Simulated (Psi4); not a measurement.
Single-point calculation, with input and output: P₂H₄ (part 1 of 2)

P₂H₄, computed with DLPNO-CCSD(T)/cc-pVTZ, RHF (Psi4 1.11).

The geometry was optimised with PBE0/6-311G**.

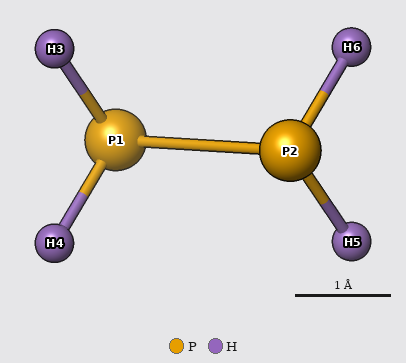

Figure 1. The structure (ball-and-stick view, seen on its broad side; atoms are numbered from 1 in the order of the input).

Input file (job.in)
```
memory 1600 mb

molecule mol {
  0 1
  P
  P 1 R2
  H 1 R3 2 A3
  H 1 R4 3 A4 2 D4
  H 2 R5 1 A5 3 D5
  H 2 R6 5 A6 1 D6

  R2 = 2.244737
  R3 = 1.424102
  A3 = 93.98539
  R4 = 1.424103
  A4 = 92.3318
  D4 = 94.16169
  R5 = 1.424103
  A5 = 93.9847
  D5 = -179.90815
  R6 = 1.424103
  A6 = 92.33161
  D6 = -94.16029
}

set basis cc-pVTZ
set reference rhf
set scf_type df
set freeze_core true

energy_value, wavefunction = energy("dlpno-ccsd(t)", return_wfn=True)
```

Run on 1 thread of Intel Xeon (Sapphire Rapids), 64 GiB of memory available, shared host.

Command:
```bash
psi4 -n 1 job.in job.out
```

The program's output
```
Psi4 1.11 release

  Memory set to   1.490 GiB by Python driver.

   => Loading Basis Set <=

    Name: CC-PVTZ
    Role: ORBITAL
    Keyword: BASIS

         ---------------------------------------------------------
                                   SCF
                              RHF Reference
                        1 Threads,   1525 MiB Core
         ---------------------------------------------------------

  ==> Geometry <==

    Molecular point group: c1
    Full point group: C1

    Geometry (in Angstrom), charge = 0, multiplicity = 1:

       Center              X                  Y                   Z               Mass
    ------------   -----------------  -----------------  -----------------  -----------------
         P           -0.000033210497    -0.000034617695    -1.122367728492    30.973761998420
         P           -0.000033210497    -0.000034617695     1.122369271508    30.973761998420
         H           -0.000033210497     1.420623626273    -1.221345808141     1.007825032230
         H           -1.419205075524    -0.065013091627    -1.221354445029     1.007825032230
         H            0.002244227842    -1.420693225648     1.221330311977     1.007825032230
         H            1.419035392733     0.067210521143     1.221322519245     1.007825032230

  Running in c1 symmetry.

  Rotational constants: A =      2.14853  B =      0.19171  C =      0.19028 [cm^-1]
  Rotational constants: A =  64411.31339  B =   5747.42269  C =   5704.45934 [MHz]
  Nuclear repulsion =   88.057336351485247

  Charge       = 0
  Multiplicity = 1
  Electrons    = 34
  Nalpha       = 17
  Nbeta        = 17

  ==> Algorithm <==

  SCF Algorithm Type is DF.
  DIIS enabled.
  MOM disabled.
  Fractional occupation disabled.
  Guess Type is SAD.
  Energy threshold   = 1.00e-08
  Density threshold  = 1.00e-08
  Integral threshold = 1.00e-12

  ==> Primary Basis <==

  Basis Set: CC-PVTZ
    Blend: CC-PVTZ
    Number of shells: 48
    Number of basis functions: 124
    Number of Cartesian functions: 138
    Spherical Harmonics?: true
    Max angular momentum: 3

   => Loading Basis Set <=

    Name: (CC-PVTZ AUX)
    Role: JKFIT
    Keyword: DF_BASIS_SCF

  ==> Integral Setup <==

  DFHelper Memory: AOs need 0.045 GiB; user supplied 1.118 GiB.
  SCF_SUBTYPE=INCORE selected. In-core MEM_DF algorithm will be used.
  Using in-core AOs.

  ==> MemDFJK: Density-Fitted J/K Matrices <==

    J tasked:                   Yes
    K tasked:                   Yes
    wK tasked:                   No
    Memory [MiB]:              1144
    Algorithm:                 Core
    Schwarz Cutoff:           1E-12
    Mask sparsity (%):       0.4683
    Fitting Condition:        1E-10

   => Auxiliary Basis Set <=

  Basis Set: (CC-PVTZ AUX)
    Blend: CC-PVTZ-JKFIT
    Number of shells: 114
    Number of basis functions: 362
    Number of Cartesian functions: 430
    Spherical Harmonics?: true
    Max angular momentum: 4

  Minimum eigenvalue in the overlap matrix is 2.8328118445E-03.
  Reciprocal condition number of the overlap matrix is 5.2923327475E-04.
    Using symmetric orthogonalization.

  ==> Pre-Iterations <==

  SCF Guess: Superposition of Atomic Densities via on-the-fly atomic UHF (no occupation information).

   -------------------------
    Irrep   Nso     Nmo
   -------------------------
     A        124     124
   -------------------------
    Total     124     124
   -------------------------

  ==> Iterations <==

                           Total Energy        Delta E     RMS |[F,P]|

   @DF-RHF iter SAD:  -683.34795802082283   -6.83348e+02   0.00000e+00
   @DF-RHF iter   1:  -683.77913381304734   -4.31176e-01   1.78557e-03 ADIIS/DIIS
   @DF-RHF iter   2:  -683.81922722367187   -4.00934e-02   5.44340e-04 ADIIS/DIIS
   @DF-RHF iter   3:  -683.82355930800827   -4.33208e-03   1.90126e-04 ADIIS/DIIS
   @DF-RHF iter   4:  -683.82458031226383   -1.02100e-03   3.87879e-05 DIIS
   @DF-RHF iter   5:  -683.82461571428087   -3.54020e-05   9.84313e-06 DIIS
   @DF-RHF iter   6:  -683.82461819265768   -2.47838e-06   1.89593e-06 DIIS
   @DF-RHF iter   7:  -683.82461829770921   -1.05052e-07   4.34569e-07 DIIS
   @DF-RHF iter   8:  -683.82461830316709   -5.45788e-09   8.98851e-08 DIIS
   @DF-RHF iter   9:  -683.82461830345414   -2.87059e-10   1.67605e-08 DIIS
   @DF-RHF iter  10:  -683.82461830346494   -1.08002e-11   3.14339e-09 DIIS
  Energy and wave function converged.

  ==> Post-Iterations <==

    Orbital Energies [Eh]
    ---------------------

    Doubly Occupied:

       1A    -79.953407     2A    -79.953405     3A     -7.495456
       4A     -7.495315     5A     -5.388569     6A     -5.388545
       7A     -5.388535     8A     -5.388295     9A     -5.387589
      10A     -5.387466    11A     -0.901219    12A     -0.778093
      13A     -0.550701    14A     -0.498108    15A     -0.457034
      16A     -0.446836    17A     -0.340378

    Virtual:

      18A      0.113861    19A      0.117665    20A      0.136855
      21A      0.159018    22A      0.179657    23A      0.281720
      24A      0.290031    25A      0.326305    26A      0.348916
      27A      0.361371    28A      0.366774    29A      0.371899
      30A      0.417411    31A      0.439209    32A      0.470843
      33A      0.480630    34A      0.522866    35A      0.530875
      36A      0.581266    37A      0.634093    38A      0.667781
      39A      0.692222    40A      0.723779    41A      0.760752
      42A      0.761232    43A      0.786590    44A      0.946237
      45A      0.957277    46A      1.030534    47A      1.042398
      48A      1.080587    49A      1.097773    50A      1.126101
      51A      1.153308    52A      1.174874    53A      1.253656
      54A      1.321872    55A      1.399132    56A      1.430529
      57A      1.451572    58A      1.497241    59A      1.526776
      60A      1.531674    61A      1.614824    62A      1.630329
      63A      1.633260    64A      1.655592    65A      1.669915
      66A      1.691589    67A      1.720687    68A      1.776515
      69A      1.800709    70A      1.806121    71A      1.811963
      72A      1.893894    73A      1.947658    74A      1.977201
      75A      1.986911    76A      2.044727    77A      2.056952
      78A      2.110491    79A      2.227564    80A      2.285466
      81A      2.373511    82A      2.403210    83A      2.505287
      84A      2.701378    85A      2.711559    86A      2.924844
      87A      2.939580    88A      3.079645    89A      3.135386
      90A      3.269997    91A      3.482126    92A      3.485180
      93A      3.515290    94A      3.578150    95A      3.587957
      96A      3.640030    97A      3.659838    98A      3.699234
      99A      3.855109   100A      3.866715   101A      3.874955
     102A      3.945890   103A      3.948388   104A      4.027184
     105A      4.040768   106A      4.053811   107A      4.062604
     108A      4.102646   109A      4.236664   110A      4.253226
     111A      4.257640   112A      4.315270   113A      4.334392
     114A      4.335097   115A      4.480359   116A      4.497194
     117A      4.498755   118A      4.520824   119A      4.574712
     120A      4.613752   121A      5.033602   122A      5.068452
     123A      5.794382   124A      5.891566

    Final Occupation by Irrep:
              A
    DOCC [    17 ]
    NA   [    17 ]
    NB   [    17 ]

  @DF-RHF Final Energy:  -683.82461830346494

   => Energetics <=

    Nuclear Repulsion Energy =             88.0573363514852474
    One-Electron Energy =               -1121.3660093772332402
    Two-Electron Energy =                 349.4840547222830764
    Total Energy =                       -683.8246183034649448

Computation Completed

Properties will be evaluated at   0.000000,   0.000000,   0.000000 [a0]

Properties computed using the SCF density matrix

 Multipole Moments:

 ------------------------------------------------------------------------------------
     Multipole            Electronic (a.u.)      Nuclear  (a.u.)        Total (a.u.)
 ------------------------------------------------------------------------------------

 L = 1.  Multiply by 2.5417464519 to convert [e a0] to [Debye]
 Dipole X            :         -0.0017234            0.0019748            0.0002514
 Dipole Y            :         -0.0017904            0.0020585            0.0002681
 Dipole Z            :          0.0000501           -0.0000459            0.0000042
 Magnitude           :                                                    0.0003676

 ------------------------------------------------------------------------------------

	total time  =          2 seconds =       0.03 minutes

  //>>>>>>>>>>>>>>>>>>>>>>>>>>>>>>>>>>>//
  //           DLPNO-CCSD(T)           //
  //<<<<<<<<<<<<<<<<<<<<<<<<<<<<<<<<<<<//

   => Loading Basis Set <=

    Name: (CC-PVTZ AUX)
    Role: RIFIT
    Keyword: DF_BASIS_CC

   --------------------------------------------
                    DLPNO-CCSD
   --------------------------------------------

  DLPNO convergence set to NORMAL.

  Detailed DLPNO thresholds and cutoffs:
    T_CUT_PNO        = 3.3300e-07
    T_DIAG_SCALE     = 3.0000e-02
    T_CORE_SCALE     = 1.0000e-02
    T_CUT_TRACE      = 9.9000e-01
    T_CUT_ENERGY     = 9.9000e-01
    T_CUT_PAIRS      = 1.0000e-04
    T_CUT_PAIRS_MP2  = 1.0000e-06
    T_CUT_PRE        = 1.0000e-06
    T_CUT_DO_PRE     = 3.0000e-02
    T_CUT_MKN        = 1.0000e-03
    T_CUT_PNO_MP2    = 3.3300e-09
    T_CUT_TRACE_MP2  = 9.9900e-01
    T_CUT_ENERGY_MP2 = 9.9700e-01
    T_CUT_DO         = 1.0000e-02
    T_CUT_DO_IJ      = 1.0000e-05
    T_CUT_DO_UV      = 1.0000e-05
    T_CUT_CLMO       = 1.0000e-04
    T_CUT_CPAO       = 1.0000e-04
    S_CUT            = 1.0000e-08
    F_CUT            = 1.0000e-05
    INTS_TOL (AO)    = 1.0000e-10
    MIN_PNOS         =      5

  ==> Basis Set Information <==

   ----------------------------------------------
      NBF   NFRZC   NACT   NDOCC   NVIR   NAUX
   ----------------------------------------------
      124     10      7      17     107    364
   ----------------------------------------------

  ==> Boys Localizer <==

    Convergence =   1.000E-12
    Maxiter     =        1000

    Iteration                   Metric       Residual
    @Boys    0   2.6847306628562537E-06              -
    @Boys    1   3.6849683243531956E+01   1.372565E+07
    @Boys    2   5.1308074230411385E+01   3.923613E-01
    @Boys    3   5.1531203137508335E+01   4.348807E-03
    @Boys    4   5.1532151994483371E+01   1.841325E-05
    @Boys    5   5.1532158490412193E+01   1.260558E-07
    @Boys    6   5.1532158604927432E+01   2.222209E-09
    @Boys    7   5.1532158605986147E+01   2.054476E-11
    @Boys    8   5.1532158605990688E+01   8.810747E-14

    Boys Localizer converged.

  ==> Crude Prescreening (Determines Semicanonical-MP2 Pairs) <==

    T_CUT_MKN set to 1.000e-01
    T_CUT_DO  set to 2.000e-02

  ==> Forming Local MO Domains <==

    Auxiliary BFs per Local MO:
      Average =  156 AUX BFs (1 atoms)
      Min     =  122 AUX BFs (1 atoms)
      Max     =  244 AUX BFs (2 atoms)

    Projected AOs per Local MO:
      Average =  100 PAOs (4 atoms)
      Min     =   96 PAOs (4 atoms)
      Max     =  124 PAOs (6 atoms)

    Local MOs per Local MO:
      Average =    7 LMOs
      Min     =    7 LMOs
      Max     =    7 LMOs

    Screened 0 of 49 LMO pairs (0.00 %)
             0 pairs met overlap criteria
             7 pairs met energy criteria

    Screened LMO pair energy =  0.000000000000

  ==> Merging LMO Domains into LMO Pair Domains <==

    Auxiliary BFs per Local MO pair:
      Average =  231 AUX BFs (2 atoms)
      Min     =  122 AUX BFs (1 atoms)
      Max     =  304 AUX BFs (4 atoms)

    Local MOs per Local MO pair:
      Average =    7 LMOs
      Min     =    7 LMOs
      Max     =    7 LMOs

    Projected AOs per Local MO pair:
      Average =  113 PAOs (5 atoms)
      Min     =   96 PAOs (4 atoms)
      Max     =  124 PAOs (6 atoms)

  ==> Transforming 3-Index Integrals to LMO/PAO basis <==

  ==> Initial semi-canonical MP2 prescreening of pairs <==

  ==> Semi-Canonical MP2 Pair Prescreening <==

    Eliminated Pairs (SC-LMP2)         = 0
    Surviving Pairs                    = 49
    Surviving Pairs / Non-dipole Pairs = (100.00 %)
    Eliminated Pair dE                 = 0.000000000000

  ==> Refined Prescreening (Determines Strong and Weak Pairs) <==
```

Timing: the Psi4 run behind this (6 atoms in its input) took 64 s (wall time) on one thread of Intel Xeon Platinum 8488C (Sapphire Rapids). The machine was shared with other jobs.
